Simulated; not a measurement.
This input was run:

```
crystal:
  lattice:
    - [2.9539258794, 1.7054499017, 5.2232300079]
    - [-2.9539258794, 1.7054499017, 5.2232300079]
    - [0.0, -3.4108998033, 5.2232300079]
  atoms:
    - { symbol: Sn, position: [0.0, 0.0, 0.5] }
    - { symbol: Sn, position: [0.5, 0.0, 0.0] }
    - { symbol: Sn, position: [0.0, 0.5, 0.0] }
    - { symbol: Sn, position: [0.0, 0.0, 0.0] }
    - { symbol: Ir, position: [0.5, 0.5, 0.5] }
basis:
  ecutwfc: 420
kpoints:
  mp_grid: { grid: [12, 12, 12] }
  band_path:
    path:
      - [[0.0, 0.0, 0.0], [0.5, 0.5, 0.5], [0.76225972, 0.23774028, 0.5]]
      - [[0.5, -0.23774028, 0.23774028], [0.5, 0.0, 0.0], [0.0, 0.0, 0.0], [0.36887014, -0.36887014, 0.0]]
      - [[0.63112986, 0.0, 0.36887014], [0.5, 0.0, 0.5], [0.0, 0.0, 0.0]]
    npoints: 14
hamiltonian:
  xc: pbe
scf:
  occupations: { method: gaussian, width: 0.1 }
  n_extra_bands: 12
output:
  forces: true
  stress: true
  eigenvalues: true
  populations: true
  dos: { projected: true, de: 0.02, nscf_kmesh: { grid: [15, 15, 15] } }
  bader: true
  write_density: true
  write_potential: true
  elf: true
  volumetric_format: npy
```

Command:
```bash
dft run input.yaml --threads 1 --pin off --max-ram 2560MiB --backend cpu --events-out ev --progress --plain --runs-dir out
```

What does the calculation give for the electronic structure? The path is Γ–T–H2|H0–L–Γ–S0|S2–F–Γ.

A metal: bands cross the Fermi level along this path. Bands cross the Fermi level on every line of the path. At T the nearest levels lie 0.24 eV below and 0.79 eV above the Fermi level.

The structure is an invented one, so it need not be a known or stable phase. Spin-orbit coupling is left out, which matters for Ir.

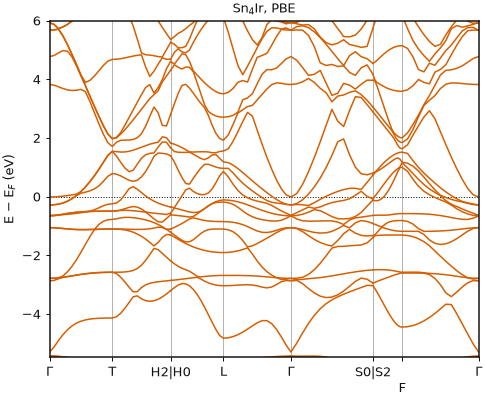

Band structure. Energies are counted from the Fermi level.

Time and hardware: the PBE single point behind this (5 atoms in its input) took 10 min (wall time) on one thread of Intel Xeon at 2.5 GHz (Skylake/Cascade Lake), with a peak memory of 1.8 GiB. The host was shared, so the time is rough. The program was a development build.
